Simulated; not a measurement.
CH$_{9}$BSi$_{3}$: molecular dynamics (part 1 of 4)

CH$_{9}$BSi$_{3}$, computed with RKS PBE/def2-SVP.

It belongs to a series of runs on one base structure; here: dynamics from the highest image of the converged band.

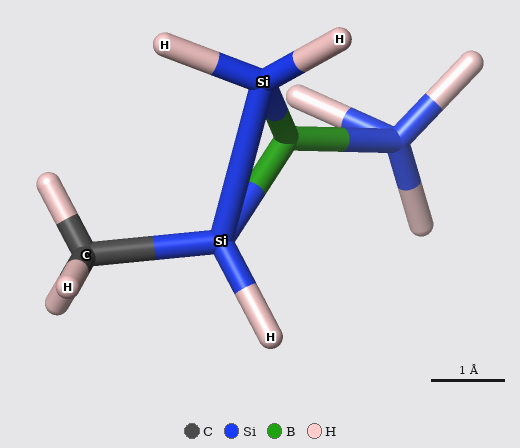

**Figure 1.** The starting structure (stick view, seen at a tilt). Bond lengths as drawn: B–Si 1.91 to 1.95 Å, C–H 1.11 Å, C–Si 1.90 Å, H–Si 1.50 to 1.59 Å and Si–Si 2.43 Å.

Input
```yaml
crystal:
  periodic: [false, false, false]
  atoms:
    - { symbol: C, position_ang: [-1.691392, 1.744717, 0.701608] }
    - { symbol: Si, position_ang: [-0.966623, 0.008134, 0.470503] }
    - { symbol: Si, position_ang: [1.354568, 0.104375, 1.17822] }
    - { symbol: B, position_ang: [0.638588, -0.451816, -0.535822] }
    - { symbol: Si, position_ang: [1.008253, -1.915839, -1.698358] }
    - { symbol: H, position_ang: [-2.481115, 1.921561, -0.058301] }
    - { symbol: H, position_ang: [-0.914931, 2.525555, 0.584972] }
    - { symbol: H, position_ang: [-2.151692, 1.848158, 1.704802] }
    - { symbol: H, position_ang: [-2.016038, -1.04687, 0.709429] }
    - { symbol: H, position_ang: [1.457166, 1.559414, 1.550642] }
    - { symbol: H, position_ang: [2.266532, -0.730852, 2.03663] }
    - { symbol: H, position_ang: [2.347856, -2.583194, -1.830136] }
    - { symbol: H, position_ang: [1.166533, -0.426587, -2.233446] }
    - { symbol: H, position_ang: [-0.030504, -2.585853, -2.552041] }
basis:
  gaussian: { orbitals: def2-SVP }
hamiltonian:
  xc: pbe
md:
  timestep: 0.5
  n_steps: 200
  ensemble: nve
  temperature: 100.0
  initial_velocities: maxwell_boltzmann
  seed: 11360
```

Machine: 2 threads of Intel Xeon (Granite Rapids), 12 GiB of memory available, shared host.

Launched with:
```bash
dft run input.yaml --threads 2 --pin off --max-ram 3072MiB --backend cpu --events-out ev --progress --plain --runs-dir out
```

What the program printed
```
Engine: dft, x86_64-unknown-linux-gnu
Functional definition: PBE
  parameter kappa = 0.804
  parameter beta = 0.06672455060314922
  exchange = pbe_x(kappa = kappa, mu = beta*pi^2/3)
  correlation = pbe_c(beta = beta)
1422 factors; their error is unknown
mean field evaluation 1: about -25455.9136 eV, gradient 6.1e1 eV
mean field evaluation 2: about -25435.5437 eV, gradient 9.2e1 eV
mean field evaluation 4: about -25466.2789 eV, gradient 9.8e0 eV
mean field evaluation 8: about -25466.6045 eV, gradient 2.5e-1 eV
mean field evaluation 16: about -25466.4945 eV, gradient 8.9e-4 eV
mean field -25466.49451615 eV, -935.8764116584 hartree, gradient 3.8e-5 eV, S^2 0.000000; 0 other end points of the search recorded, 0 dependent functions left out
the calculation of the forces begins
reference -25466.49456068 eV, -935.8764132952 hartree; 31, 31 occupied and 96, 96 virtual orbitals, 1422 factors
md step     0: t =     0.00 fs  T =   100.0 K  F+E_penalty+E_count = -25466.49451615 eV  E_kin = 0.155112 eV  conserved = -25466.33940415 eV  (30 SCF iters)
these checks for a lower state are left out or cut short: starts, cluster_reference, orbital_swaps, neighbouring_geometries, increment
1422 factors; their error is unknown
mean field -25466.49200988 eV, -935.8763195550 hartree, gradient 8.9e-6 eV, S^2 0.000000; 0 other end points of the search recorded, 0 dependent functions left out
the calculation of the forces begins
reference -25466.49205444 eV, -935.8763211922 hartree; 31, 31 occupied and 96, 96 virtual orbitals, 1422 factors
md step     1: t =     0.50 fs  T =    98.4 K  F+E_penalty+E_count = -25466.49200988 eV  E_kin = 0.152643 eV  conserved = -25466.33936689 eV  (32 SCF iters)
[... from here on the SCF iterations and repeated set-up lines of each step are left out, up to the last step ...]
md step     2: t =     1.00 fs  T =    93.9 K  F+E_penalty+E_count = -25466.48483935 eV  E_kin = 0.145575 eV  conserved = -25466.33926392 eV  (32 SCF iters)
md step     3: t =     1.50 fs  T =    87.4 K  F+E_penalty+E_count = -25466.47462377 eV  E_kin = 0.135500 eV  conserved = -25466.33912393 eV  (32 SCF iters)
md step     4: t =     2.00 fs  T =    80.3 K  F+E_penalty+E_count = -25466.46355399 eV  E_kin = 0.124566 eV  conserved = -25466.33898751 eV  (32 SCF iters)
md step     5: t =     2.50 fs  T =    74.1 K  F+E_penalty+E_count = -25466.45376576 eV  E_kin = 0.114873 eV  conserved = -25466.33889269 eV  (32 SCF iters)
md step     6: t =     3.00 fs  T =    69.6 K  F+E_penalty+E_count = -25466.44674809 eV  E_kin = 0.107886 eV  conserved = -25466.33886177 eV  (24 SCF iters)
md step     7: t =     3.50 fs  T =    67.1 K  F+E_penalty+E_count = -25466.44299635 eV  E_kin = 0.104103 eV  conserved = -25466.33889351 eV  (24 SCF iters)
md step     8: t =     4.00 fs  T =    66.4 K  F+E_penalty+E_count = -25466.44202614 eV  E_kin = 0.103060 eV  conserved = -25466.33896598 eV  (24 SCF iters)
md step     9: t =     4.50 fs  T =    66.8 K  F+E_penalty+E_count = -25466.44270756 eV  E_kin = 0.103660 eV  conserved = -25466.33904757 eV  (32 SCF iters)
md step    10: t =     5.00 fs  T =    67.5 K  F+E_penalty+E_count = -25466.44375597 eV  E_kin = 0.104646 eV  conserved = -25466.33910951 eV  (32 SCF iters)
md step    11: t =     5.50 fs  T =    67.7 K  F+E_penalty+E_count = -25466.44418530 eV  E_kin = 0.105051 eV  conserved = -25466.33913460 eV  (32 SCF iters)
md step    12: t =     6.00 fs  T =    67.3 K  F+E_penalty+E_count = -25466.44358454 eV  E_kin = 0.104464 eV  conserved = -25466.33912017 eV  (32 SCF iters)
md step    13: t =     6.50 fs  T =    66.5 K  F+E_penalty+E_count = -25466.44216580 eV  E_kin = 0.103089 eV  conserved = -25466.33907652 eV  (32 SCF iters)
md step    14: t =     7.00 fs  T =    65.5 K  F+E_penalty+E_count = -25466.44060589 eV  E_kin = 0.101583 eV  conserved = -25466.33902245 eV  (32 SCF iters)
md step    15: t =     7.50 fs  T =    65.0 K  F+E_penalty+E_count = -25466.43975024 eV  E_kin = 0.100771 eV  conserved = -25466.33897888 eV  (32 SCF iters)
md step    16: t =     8.00 fs  T =    65.3 K  F+E_penalty+E_count = -25466.44027704 eV  E_kin = 0.101313 eV  conserved = -25466.33896355 eV  (32 SCF iters)
md step    17: t =     8.50 fs  T =    66.7 K  F+E_penalty+E_count = -25466.44242344 eV  E_kin = 0.103439 eV  conserved = -25466.33898465 eV  (32 SCF iters)
md step    18: t =     9.00 fs  T =    68.9 K  F+E_penalty+E_count = -25466.44586619 eV  E_kin = 0.106830 eV  conserved = -25466.33903625 eV  (32 SCF iters)
md step    19: t =     9.50 fs  T =    71.4 K  F+E_penalty+E_count = -25466.44980834 eV  E_kin = 0.110707 eV  conserved = -25466.33910118 eV  (31 SCF iters)
md step    20: t =    10.00 fs  T =    73.6 K  F+E_penalty+E_count = -25466.45324933 eV  E_kin = 0.114094 eV  conserved = -25466.33915541 eV  (32 SCF iters)
md step    21: t =    10.50 fs  T =    74.9 K  F+E_penalty+E_count = -25466.45536009 eV  E_kin = 0.116184 eV  conserved = -25466.33917632 eV  (32 SCF iters)
md step    22: t =    11.00 fs  T =    75.2 K  F+E_penalty+E_count = -25466.45583841 eV  E_kin = 0.116688 eV  conserved = -25466.33915021 eV  (32 SCF iters)
md step    23: t =    11.50 fs  T =    74.8 K  F+E_penalty+E_count = -25466.45511874 eV  E_kin = 0.116040 eV  conserved = -25466.33907887 eV  (32 SCF iters)
md step    24: t =    12.00 fs  T =    74.4 K  F+E_penalty+E_count = -25466.45433880 eV  E_kin = 0.115357 eV  conserved = -25466.33898146 eV  (32 SCF iters)
md step    25: t =    12.50 fs  T =    74.9 K  F+E_penalty+E_count = -25466.45503547 eV  E_kin = 0.116145 eV  conserved = -25466.33889025 eV  (31 SCF iters)
md step    26: t =    13.00 fs  T =    77.2 K  F+E_penalty+E_count = -25466.45864135 eV  E_kin = 0.119802 eV  conserved = -25466.33883965 eV  (31 SCF iters)
md step    27: t =    13.50 fs  T =    81.9 K  F+E_penalty+E_count = -25466.46595252 eV  E_kin = 0.127100 eV  conserved = -25466.33885233 eV  (32 SCF iters)
md step    28: t =    14.00 fs  T =    88.9 K  F+E_penalty+E_count = -25466.47678145 eV  E_kin = 0.137853 eV  conserved = -25466.33892851 eV  (32 SCF iters)
md step    29: t =    14.50 fs  T =    97.3 K  F+E_penalty+E_count = -25466.48995221 eV  E_kin = 0.150907 eV  conserved = -25466.33904565 eV  (32 SCF iters)
md step    30: t =    15.00 fs  T =   106.0 K  F+E_penalty+E_count = -25466.50364719 eV  E_kin = 0.164480 eV  conserved = -25466.33916750 eV  (32 SCF iters)
md step    31: t =    15.50 fs  T =   113.9 K  F+E_penalty+E_count = -25466.51596607 eV  E_kin = 0.176707 eV  conserved = -25466.33925940 eV  (32 SCF iters)
md step    32: t =    16.00 fs  T =   120.0 K  F+E_penalty+E_count = -25466.52548015 eV  E_kin = 0.186181 eV  conserved = -25466.33929894 eV  (33 SCF iters)
md step    33: t =    16.50 fs  T =   124.0 K  F+E_penalty+E_count = -25466.53160080 eV  E_kin = 0.192324 eV  conserved = -25466.33927700 eV  (32 SCF iters)
md step    34: t =    17.00 fs  T =   126.0 K  F+E_penalty+E_count = -25466.53469029 eV  E_kin = 0.195485 eV  conserved = -25466.33920573 eV  (31 SCF iters)
md step    35: t =    17.50 fs  T =   126.9 K  F+E_penalty+E_count = -25466.53589131 eV  E_kin = 0.196783 eV  conserved = -25466.33910819 eV  (31 SCF iters)
md step    36: t =    18.00 fs  T =   127.5 K  F+E_penalty+E_count = -25466.53676319 eV  E_kin = 0.197749 eV  conserved = -25466.33901376 eV  (31 SCF iters)
md step    37: t =    18.50 fs  T =   128.9 K  F+E_penalty+E_count = -25466.53881463 eV  E_kin = 0.199864 eV  conserved = -25466.33895099 eV  (31 SCF iters)
md step    38: t =    19.00 fs  T =   131.6 K  F+E_penalty+E_count = -25466.54305263 eV  E_kin = 0.204113 eV  conserved = -25466.33893992 eV  (31 SCF iters)
md step    39: t =    19.50 fs  T =   135.8 K  F+E_penalty+E_count = -25466.54966813 eV  E_kin = 0.210682 eV  conserved = -25466.33898571 eV  (31 SCF iters)
md step    40: t =    20.00 fs  T =   141.1 K  F+E_penalty+E_count = -25466.55795439 eV  E_kin = 0.218878 eV  conserved = -25466.33907687 eV  (31 SCF iters)
md step    41: t =    20.50 fs  T =   146.5 K  F+E_penalty+E_count = -25466.56649158 eV  E_kin = 0.227304 eV  conserved = -25466.33918719 eV  (30 SCF iters)
md step    42: t =    21.00 fs  T =   151.0 K  F+E_penalty+E_count = -25466.57355781 eV  E_kin = 0.234274 eV  conserved = -25466.33928428 eV  (30 SCF iters)
md step    43: t =    21.50 fs  T =   153.6 K  F+E_penalty+E_count = -25466.57764536 eV  E_kin = 0.238308 eV  conserved = -25466.33933764 eV  (30 SCF iters)
md step    44: t =    22.00 fs  T =   153.8 K  F+E_penalty+E_count = -25466.57793051 eV  E_kin = 0.238600 eV  conserved = -25466.33933050 eV  (30 SCF iters)
md step    45: t =    22.50 fs  T =   151.7 K  F+E_penalty+E_count = -25466.57453318 eV  E_kin = 0.235267 eV  conserved = -25466.33926577 eV  (30 SCF iters)
md step    46: t =    23.00 fs  T =   147.8 K  F+E_penalty+E_count = -25466.56846598 eV  E_kin = 0.229299 eV  conserved = -25466.33916669 eV  (30 SCF iters)
md step    47: t =    23.50 fs  T =   143.3 K  F+E_penalty+E_count = -25466.56126920 eV  E_kin = 0.222201 eV  conserved = -25466.33906850 eV  (30 SCF iters)
md step    48: t =    24.00 fs  T =   138.9 K  F+E_penalty+E_count = -25466.55445964 eV  E_kin = 0.215454 eV  conserved = -25466.33900543 eV  (30 SCF iters)
md step    49: t =    24.50 fs  T =   135.4 K  F+E_penalty+E_count = -25466.54900925 eV  E_kin = 0.210014 eV  conserved = -25466.33899524 eV  (31 SCF iters)
md step    50: t =    25.00 fs  T =   132.8 K  F+E_penalty+E_count = -25466.54507340 eV  E_kin = 0.206041 eV  conserved = -25466.33903242 eV  (30 SCF iters)
md step    51: t =    25.50 fs  T =   130.9 K  F+E_penalty+E_count = -25466.54206740 eV  E_kin = 0.202974 eV  conserved = -25466.33909386 eV  (30 SCF iters)
md step    52: t =    26.00 fs  T =   128.9 K  F+E_penalty+E_count = -25466.53901890 eV  E_kin = 0.199868 eV  conserved = -25466.33915066 eV  (31 SCF iters)
md step    53: t =    26.50 fs  T =   126.3 K  F+E_penalty+E_count = -25466.53501555 eV  E_kin = 0.195835 eV  conserved = -25466.33918043 eV  (30 SCF iters)
md step    54: t =    27.00 fs  T =   122.7 K  F+E_penalty+E_count = -25466.52956082 eV  E_kin = 0.190387 eV  conserved = -25466.33917352 eV  (31 SCF iters)
md step    55: t =    27.50 fs  T =   118.4 K  F+E_penalty+E_count = -25466.52273325 eV  E_kin = 0.183599 eV  conserved = -25466.33913376 eV  (32 SCF iters)
md step    56: t =    28.00 fs  T =   113.5 K  F+E_penalty+E_count = -25466.51513607 eV  E_kin = 0.176062 eV  conserved = -25466.33907452 eV  (32 SCF iters)
md step    57: t =    28.50 fs  T =   108.7 K  F+E_penalty+E_count = -25466.50768831 eV  E_kin = 0.168674 eV  conserved = -25466.33901440 eV  (32 SCF iters)
md step    58: t =    29.00 fs  T =   104.7 K  F+E_penalty+E_count = -25466.50132968 eV  E_kin = 0.162358 eV  conserved = -25466.33897199 eV  (32 SCF iters)
md step    59: t =    29.50 fs  T =   101.7 K  F+E_penalty+E_count = -25466.49672068 eV  E_kin = 0.157759 eV  conserved = -25466.33896213 eV  (32 SCF iters)
md step    60: t =    30.00 fs  T =    99.9 K  F+E_penalty+E_count = -25466.49401257 eV  E_kin = 0.155023 eV  conserved = -25466.33899007 eV  (30 SCF iters)
md step    61: t =    30.50 fs  T =    99.1 K  F+E_penalty+E_count = -25466.49276191 eV  E_kin = 0.153712 eV  conserved = -25466.33904987 eV  (32 SCF iters)
md step    62: t =    31.00 fs  T =    98.6 K  F+E_penalty+E_count = -25466.49202681 eV  E_kin = 0.152902 eV  conserved = -25466.33912507 eV  (32 SCF iters)
md step    63: t =    31.50 fs  T =    97.6 K  F+E_penalty+E_count = -25466.49063707 eV  E_kin = 0.151445 eV  conserved = -25466.33919210 eV  (32 SCF iters)
md step    64: t =    32.00 fs  T =    95.6 K  F+E_penalty+E_count = -25466.48757235 eV  E_kin = 0.148348 eV  conserved = -25466.33922402 eV  (32 SCF iters)
md step    65: t =    32.50 fs  T =    92.3 K  F+E_penalty+E_count = -25466.48235039 eV  E_kin = 0.143145 eV  conserved = -25466.33920525 eV  (32 SCF iters)
md step    66: t =    33.00 fs  T =    87.8 K  F+E_penalty+E_count = -25466.47527782 eV  E_kin = 0.136142 eV  conserved = -25466.33913535 eV  (32 SCF iters)
md step    67: t =    33.50 fs  T =    82.8 K  F+E_penalty+E_count = -25466.46746501 eV  E_kin = 0.128434 eV  conserved = -25466.33903071 eV  (32 SCF iters)
md step    68: t =    34.00 fs  T =    78.4 K  F+E_penalty+E_count = -25466.46055953 eV  E_kin = 0.121637 eV  conserved = -25466.33892301 eV  (32 SCF iters)
md step    69: t =    34.50 fs  T =    75.7 K  F+E_penalty+E_count = -25466.45624845 eV  E_kin = 0.117400 eV  conserved = -25466.33884824 eV  (32 SCF iters)
md step    70: t =    35.00 fs  T =    75.3 K  F+E_penalty+E_count = -25466.45569745 eV  E_kin = 0.116864 eV  conserved = -25466.33883318 eV  (25 SCF iters)
md step    71: t =    35.50 fs  T =    77.5 K  F+E_penalty+E_count = -25466.45914286 eV  E_kin = 0.120260 eV  conserved = -25466.33888275 eV  (33 SCF iters)
md step    72: t =    36.00 fs  T =    81.8 K  F+E_penalty+E_count = -25466.46581120 eV  E_kin = 0.126832 eV  conserved = -25466.33897923 eV  (32 SCF iters)
md step    73: t =    36.50 fs  T =    87.1 K  F+E_penalty+E_count = -25466.47418981 eV  E_kin = 0.135099 eV  conserved = -25466.33909070 eV  (32 SCF iters)
md step    74: t =    37.00 fs  T =    92.4 K  F+E_penalty+E_count = -25466.48252263 eV  E_kin = 0.143339 eV  conserved = -25466.33918373 eV  (32 SCF iters)
md step    75: t =    37.50 fs  T =    96.8 K  F+E_penalty+E_count = -25466.48933165 eV  E_kin = 0.150096 eV  conserved = -25466.33923587 eV  (32 SCF iters)
md step    76: t =    38.00 fs  T =    99.6 K  F+E_penalty+E_count = -25466.49378517 eV  E_kin = 0.154548 eV  conserved = -25466.33923717 eV  (32 SCF iters)
md step    77: t =    38.50 fs  T =   101.0 K  F+E_penalty+E_count = -25466.49584309 eV  E_kin = 0.156649 eV  conserved = -25466.33919450 eV  (32 SCF iters)
md step    78: t =    39.00 fs  T =   101.2 K  F+E_penalty+E_count = -25466.49616563 eV  E_kin = 0.157043 eV  conserved = -25466.33912311 eV  (32 SCF iters)
md step    79: t =    39.50 fs  T =   101.1 K  F+E_penalty+E_count = -25466.49586242 eV  E_kin = 0.156815 eV  conserved = -25466.33904719 eV  (31 SCF iters)
md step    80: t =    40.00 fs  T =   101.3 K  F+E_penalty+E_count = -25466.49613666 eV  E_kin = 0.157149 eV  conserved = -25466.33898732 eV  (32 SCF iters)
md step    81: t =    40.50 fs  T =   102.5 K  F+E_penalty+E_count = -25466.49793674 eV  E_kin = 0.158975 eV  conserved = -25466.33896190 eV  (32 SCF iters)
md step    82: t =    41.00 fs  T =   104.9 K  F+E_penalty+E_count = -25466.50167554 eV  E_kin = 0.162697 eV  conserved = -25466.33897855 eV  (32 SCF iters)
md step    83: t =    41.50 fs  T =   108.4 K  F+E_penalty+E_count = -25466.50710700 eV  E_kin = 0.168074 eV  conserved = -25466.33903307 eV  (32 SCF iters)
md step    84: t =    42.00 fs  T =   112.4 K  F+E_penalty+E_count = -25466.51339341 eV  E_kin = 0.174284 eV  conserved = -25466.33910960 eV  (32 SCF iters)
md step    85: t =    42.50 fs  T =   116.2 K  F+E_penalty+E_count = -25466.51935714 eV  E_kin = 0.180173 eV  conserved = -25466.33918439 eV  (32 SCF iters)
md step    86: t =    43.00 fs  T =   119.0 K  F+E_penalty+E_count = -25466.52385349 eV  E_kin = 0.184620 eV  conserved = -25466.33923311 eV  (32 SCF iters)
md step    87: t =    43.50 fs  T =   120.5 K  F+E_penalty+E_count = -25466.52615356 eV  E_kin = 0.186915 eV  conserved = -25466.33923864 eV  (32 SCF iters)
md step    88: t =    44.00 fs  T =   120.6 K  F+E_penalty+E_count = -25466.52620661 eV  E_kin = 0.187008 eV  conserved = -25466.33919822 eV  (32 SCF iters)
md step    89: t =    44.50 fs  T =   119.6 K  F+E_penalty+E_count = -25466.52466853 eV  E_kin = 0.185540 eV  conserved = -25466.33912809 eV  (32 SCF iters)
md step    90: t =    45.00 fs  T =   118.4 K  F+E_penalty+E_count = -25466.52264593 eV  E_kin = 0.183588 eV  conserved = -25466.33905822 eV  (32 SCF iters)
md step    91: t =    45.50 fs  T =   117.5 K  F+E_penalty+E_count = -25466.52122967 eV  E_kin = 0.182209 eV  conserved = -25466.33902059 eV  (32 SCF iters)
md step    92: t =    46.00 fs  T =   117.3 K  F+E_penalty+E_count = -25466.52100324 eV  E_kin = 0.181969 eV  conserved = -25466.33903428 eV  (32 SCF iters)
md step    93: t =    46.50 fs  T =   117.8 K  F+E_penalty+E_count = -25466.52175450 eV  E_kin = 0.182659 eV  conserved = -25466.33909548 eV  (32 SCF iters)
md step    94: t =    47.00 fs  T =   118.2 K  F+E_penalty+E_count = -25466.52253744 eV  E_kin = 0.183358 eV  conserved = -25466.33917938 eV  (32 SCF iters)
md step    95: t =    47.50 fs  T =   117.9 K  F+E_penalty+E_count = -25466.52205556 eV  E_kin = 0.182805 eV  conserved = -25466.33925032 eV  (32 SCF iters)
md step    96: t =    48.00 fs  T =   116.0 K  F+E_penalty+E_count = -25466.51919415 eV  E_kin = 0.179914 eV  conserved = -25466.33927967 eV  (32 SCF iters)
md step    97: t =    48.50 fs  T =   112.3 K  F+E_penalty+E_count = -25466.51347061 eV  E_kin = 0.174215 eV  conserved = -25466.33925524 eV  (32 SCF iters)
md step    98: t =    49.00 fs  T =   107.1 K  F+E_penalty+E_count = -25466.50524909 eV  E_kin = 0.166068 eV  conserved = -25466.33918082 eV  (32 SCF iters)
md step    99: t =    49.50 fs  T =   101.0 K  F+E_penalty+E_count = -25466.49568380 eV  E_kin = 0.156609 eV  conserved = -25466.33907471 eV  (31 SCF iters)
md step   100: t =    50.00 fs  T =    95.1 K  F+E_penalty+E_count = -25466.48643258 eV  E_kin = 0.147469 eV  conserved = -25466.33896377 eV  (32 SCF iters)
md step   101: t =    50.50 fs  T =    90.5 K  F+E_penalty+E_count = -25466.47923596 eV  E_kin = 0.140360 eV  conserved = -25466.33887607 eV  (32 SCF iters)
md step   102: t =    51.00 fs  T =    88.1 K  F+E_penalty+E_count = -25466.47547111 eV  E_kin = 0.136636 eV  conserved = -25466.33883480 eV  (32 SCF iters)
md step   103: t =    51.50 fs  T =    88.3 K  F+E_penalty+E_count = -25466.47578521 eV  E_kin = 0.136933 eV  conserved = -25466.33885201 eV  (32 SCF iters)
md step   104: t =    52.00 fs  T =    90.9 K  F+E_penalty+E_count = -25466.47990262 eV  E_kin = 0.140977 eV  conserved = -25466.33892572 eV  (32 SCF iters)
md step   105: t =    52.50 fs  T =    95.2 K  F+E_penalty+E_count = -25466.48666157 eV  E_kin = 0.147623 eV  conserved = -25466.33903863 eV  (32 SCF iters)
```

Run time: the PBE/def2-SVP dynamics run behind this (14 atoms in its input) took 4.4 min (wall time) on 2 threads of Intel Xeon 6975P-C (Granite Rapids). The machine was shared with other jobs. The program was a development build.
